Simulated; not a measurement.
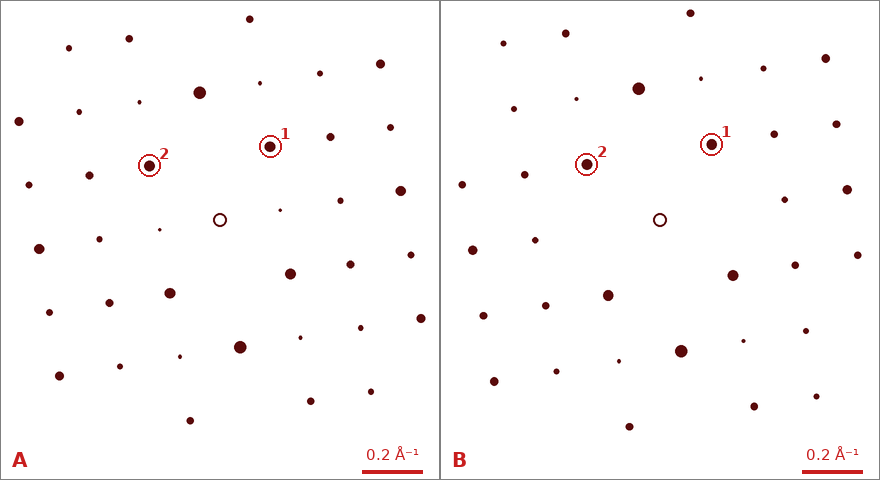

Kinematic electron diffraction patterns (200 kV, B = 0.5 Å², same scale) along [100] of the run's own cell, for the start and the end of one relaxation of RbCu with DFT PBE, scalar-relativistic, plane waves, PAW. k mesh 8×8×8. The start is a generated model structure, and the relaxation ends in the nearest stationary point of its symmetry, not necessarily the ground state. Spot 1 is 0 -1 -1 and spot 2 is 0 1 -1 in both.

Start structure:

```
Rb Cu
1.0
     2.53267   -6.29303    0.00000
     2.53267    6.29303    0.00000
     0.00000    0.00000    4.47120
Rb Cu
2 2
Direct
  0.85539 0.14461 0.25000
  0.14461 0.85539 0.75000
  0.54027 0.45973 0.25000
  0.45973 0.54027 0.75000
```

> Which pattern belongs to the start structure, and which to the relaxed one?

B is the start: its cell gives d(1) = 3.239 Å, d(2) = 3.239 Å and an angle of 87.2°. A is the relaxed structure, with d(1) = 3.346 Å (+3.3 %), d(2) = 3.346 Å (+3.3 %) and 86.8°.

> Summarise the relaxation behind the change.

The volume changed by +2.4 % to 36.49 Å³ an atom; with the mean shift removed, the atoms moved by up to 0.12 Å relative to the cell; the space group stayed Cmcm (No. 63); the free energy fell by 7.1 meV an atom. Relaxed cell: a = 6.510 Å, b = 6.510 Å, c = 4.607 Å, α = 90.00°, β = 90.00°, γ = 131.61°.

The PBE cell relaxation behind this (4 atoms in its input) took 99 s on one thread of AMD EPYC 9B45 (Zen 5), with a peak memory of 0.72 GiB. The command was `dft run input.yaml --threads 1 --pin off --max-ram 2560MiB --backend cpu --events-out ev --progress --plain --runs-dir out`. The host was shared, and the program was a development build.
